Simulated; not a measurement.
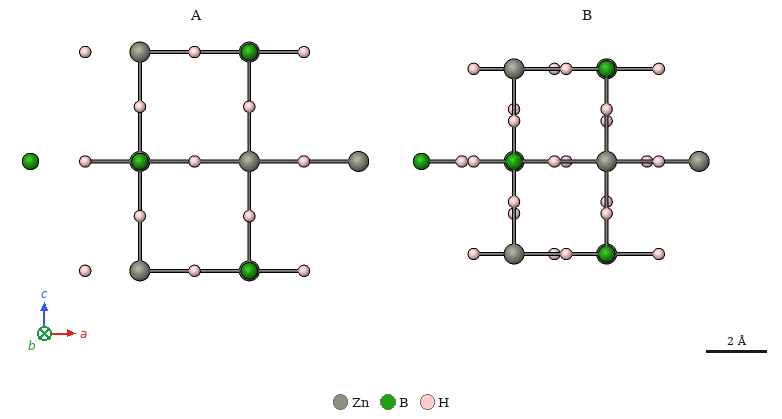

Two geometries of a crystal of ZnBH6 (a generated structure, set up in Fm-3m) (coarse preliminary run), drawn at one scale. One is the start of a relaxation, the other its converged end. The picture is a ball-and-stick view of the atoms within 5.8 Å of the atom that moves most (axes of the conventional cell (4 times the calculation's cell)), seen along the b axis. Lengths and directions refer to the drawn axes.

Level of theory: DFT PBE, scalar-relativistic, plane waves, PAW. Set-up: plane-wave cutoff 420 eV; k-point mesh 4 × 4 × 4; occupations gaussian; smearing width 0.1 eV; no spin polarisation; cell and atoms relaxed; force threshold 0.04 eV/Å; at most 70 steps.

Question: Which of the two is the end point?

Answer: Structure B is the relaxed one. The energy falls by 536 meV per atom in 6 accepted moves (7 points after the start). The largest force component goes from 1.1 to 0.002 eV/Å. Pressure: −14.57 GPa at the start and −0.36 GPa at the end. The SCF was repeated once at an unchanged geometry on a basis and grid sized afresh for the cell, which shifted the energy by 2.0 meV per atom at most. The largest moves relative to the cell, 0.20 Å, are those of H atoms. Zn and B stay in place. Cell: a = b = c 7.409 → 6.269 Å (−15.4 %). Volume −39.4 %. Near-neighbour distances that change, for instance: B–H 1.852 → 1.367 Å, H–Zn 1.852 → 1.767 Å. New near contacts form: B–H (1.85 → 1.37 Å). The space group stays Fm-3m (No. 225). Cost: 10 s on 1 thread of Arm Neoverse V2 (shared host), peak memory 0.33 GiB.
